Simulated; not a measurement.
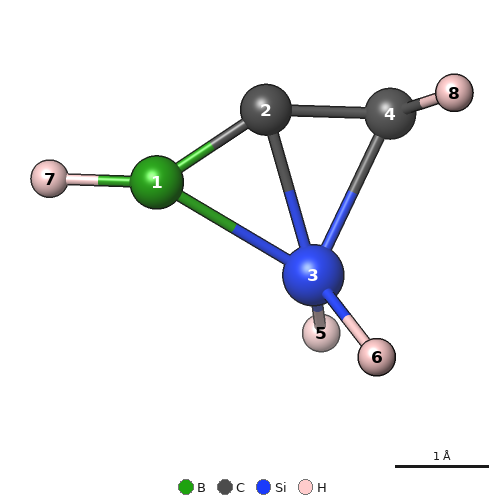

Orthographic view. Depth is shown by fading: the farther an atom, the more it takes the colour of the background. Charge −1, singlet. The geometry was computed by an optimisation with PBE0-D4/def2-TZVPD. No frequency run is at hand to confirm it as a minimum.

List all interatomic distances (Å) as a matrix.

```tsv
atom	B1	C2	Si3	C4	H5	H6	H7	H8
B1	0.00							
C2	1.42	0.00						
Si3	2.01	1.89	0.00					
C4	2.65	1.37	1.93	0.00				
H5	2.99	3.01	1.49	2.86	0.00			
H6	3.09	3.00	1.50	2.80	2.44	0.00		
H7	1.19	2.46	3.04	3.75	3.69	4.12	0.00	
H8	3.39	2.11	2.64	1.10	3.71	2.98	4.53	0.00
```

Timing: the PBE0-D4/def2-TZVPD run behind this (8 atoms in its input) needed 19 s of wall time on 2 threads of Intel Xeon 6975P-C. The host was shared, so the time is rough. The program was a development build.
